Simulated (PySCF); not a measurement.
# C₇H₁₄: NMR shielding calculation

System: C₇H₁₄, SMILES CCCCC1CC1.
Method: GIAO wB97X-D/pcSseg-1 NMR shielding, non-relativistic, IEF-PCM chloroform (PySCF 2.14.0).

The geometry comes from this level: GFN2-xTB. Figures and captions count atoms from 1; the log counts them from 0 in places.

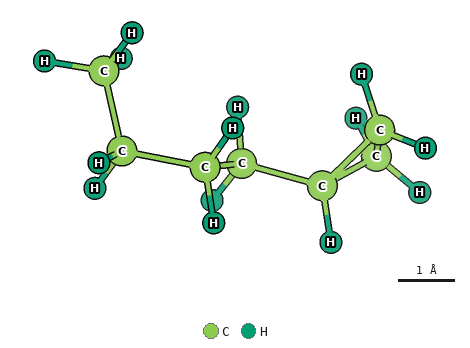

**Figure 1.** The input geometry (ball-and-stick view, seen at a tilt).

Input:
```
{"job": {"xc": "wB97X-D", "basis": "pcSseg-1", "solvent": "chloroform", "kind": "nmr", "pop": false}, "charge": 0, "multiplicity": 1}
C     -2.716340     0.644849     0.080009
C     -2.151828    -0.771162     0.082972
C     -0.681229    -0.832452     0.495761
C      0.261167    -0.181917    -0.518082
C      1.706743    -0.362526    -0.119860
C      2.326845     0.567834     0.877953
C      2.740250     0.628404    -0.561773
H     -3.781373     0.626290    -0.141070
H     -2.576915     1.111281     1.053106
H     -2.226591     1.259584    -0.670645
H     -2.733965    -1.379419     0.779566
H     -2.265407    -1.209406    -0.911509
H     -0.394345    -1.880234     0.616005
H     -0.555882    -0.344138     1.464703
H      0.096700    -0.630113    -1.502351
H      0.044216     0.884383    -0.593927
H      2.016757    -1.400291    -0.073522
H      1.721257     1.373976     1.263916
H      3.025089     0.168208     1.597624
H      2.414328     1.474987    -1.147292
H      3.721604     0.268804    -0.831784
```

The first line tells a small driver script what to run in PySCF; the rest is the geometry in Å.

Run as:
```bash
OMP_NUM_THREADS=1 python <driver script> task.json out
```

Log:
```
coarse grid: 16288 points
cycle   1  E = -274.9536811626  dE =  1.046e+00  |g| = 2.788e-01  |ddm| = 3.806e+00
cycle   2  E = -274.9699679367  dE = -1.629e-02  |g| = 1.737e-01  |ddm| = 3.794e-01
cycle   3  E = -274.9774536395  dE = -7.486e-03  |g| = 2.829e-02  |ddm| = 1.439e-01
cycle   4  E = -274.9776839168  dE = -2.303e-04  |g| = 3.774e-03  |ddm| = 3.300e-02
cycle   5  E = -274.9776873445  dE = -3.428e-06  |g| = 1.270e-03  |ddm| = 5.003e-03
final grid: 153664 points
cycle   6  E = -275.0250039645  dE = -3.168e-04  |g| = 5.179e-03  |ddm| = 5.014e-02
cycle   7  E = -275.0250101352  dE = -6.171e-06  |g| = 3.262e-03  |ddm| = 1.118e-02
cycle   8  E = -275.0250125606  dE = -2.425e-06  |g| = 5.577e-04  |ddm| = 2.597e-03
cycle   9  E = -275.0250126831  dE = -1.225e-07  |g| = 1.020e-04  |ddm| = 1.329e-03
cycle  10  E = -275.0250126865  dE = -3.418e-09  |g| = 3.670e-05  |ddm| = 2.287e-04
cycle  11  E = -275.0250126870  dE = -4.150e-10  |g| = 1.132e-05  |ddm| = 6.979e-05
```

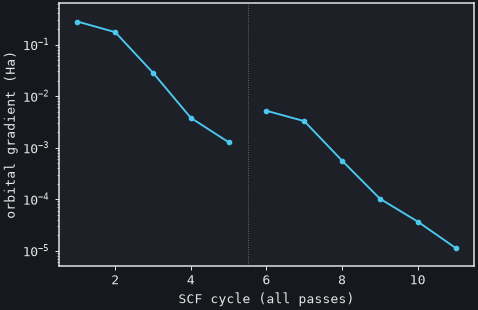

**Figure 2.** Convergence of the self-consistent field: orbital gradient against the SCF cycle. The dotted line marks the change from a coarse to the final integration grid. The first 5 cycles use a coarse grid, the final grid takes over at cycle 6, and the field converges after 11 cycles in all.

```
converged SCF energy = -275.0250126870

GIAO shielding tensors (ppm)
atom      isotropic    diamagn.    paramagn.     s11        s22        s33       span
  0 C      172.314     247.277     -74.962    157.570    173.056    186.317     28.747
  1 C      161.365     246.719     -85.354    153.997    157.740    172.358     18.360
  2 C      152.584     249.405     -96.821    140.487    147.954    169.310     28.823
  3 C      150.645     248.447     -97.802    135.935    144.070    171.929     35.994
  4 C      172.811     247.662     -74.850    142.213    159.358    216.862     74.649
  5 C      181.345     252.735     -71.390    149.636    177.097    217.303     67.667
  6 C      181.260     255.710     -74.450    152.152    175.657    215.971     63.819
  7 H       30.703      27.513       3.190     26.001     27.751     38.357     12.356
  8 H       31.205      30.399       0.806     27.113     29.447     37.056      9.943
  9 H       30.752      31.298      -0.547     25.730     31.113     35.412      9.682
 10 H       30.202      29.781       0.422     24.712     28.873     37.022     12.310
 11 H       30.607      31.138      -0.531     26.217     29.494     36.110      9.893
 12 H       30.186      33.148      -2.962     24.838     30.872     34.848     10.010
 13 H       30.580      34.120      -3.539     25.925     31.849     33.968      8.043
 14 H       30.177      33.035      -2.858     24.583     30.786     35.162     10.580
 15 H       31.268      34.590      -3.322     25.257     32.481     36.066     10.809
 16 H       31.150      31.983      -0.833     24.257     29.123     40.069     15.812
 17 H       31.845      32.428      -0.583     26.483     29.160     39.892     13.409
 18 H       31.392      30.424       0.968     25.792     26.578     41.807     16.015
 19 H       31.717      32.106      -0.389     25.598     29.350     40.202     14.604
 20 H       31.349      30.001       1.348     25.361     26.715     41.970     16.609
```

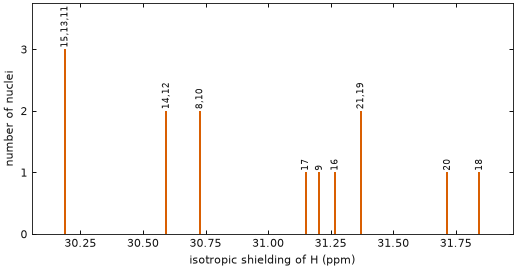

**Figure 3.** Isotropic shieldings of the hydrogen nuclei in this fixed geometry, labelled by atom number; shielding grows to the right, so chemical shift grows to the left. The least shielded is H15 (30.2 ppm), the most shielded H18 (31.8 ppm).

Key numbers:

```json
{"quantity": "outcome", "value": "converged"}
{"quantity": "total energy", "value": "−275.025013 hartree"}
{"quantity": "HOMO", "value": "−9.66 eV"}
{"quantity": "LUMO", "value": "3.55 eV"}
{"quantity": "dipole moment", "value": "0.20 D"}
{"quantity": "isotropic shielding, C", "value": "150.6 to 181.3 ppm"}
{"quantity": "isotropic shielding, H", "value": "30.2 to 31.8 ppm"}
{"quantity": "hardware", "value": "1 CPU thread, shared host"}
{"quantity": "wall time", "value": "32 s"}
{"quantity": "peak memory", "value": "1.2 GiB"}
```

Hardware used: one thread of Arm Neoverse V1. The machine was shared with other jobs.
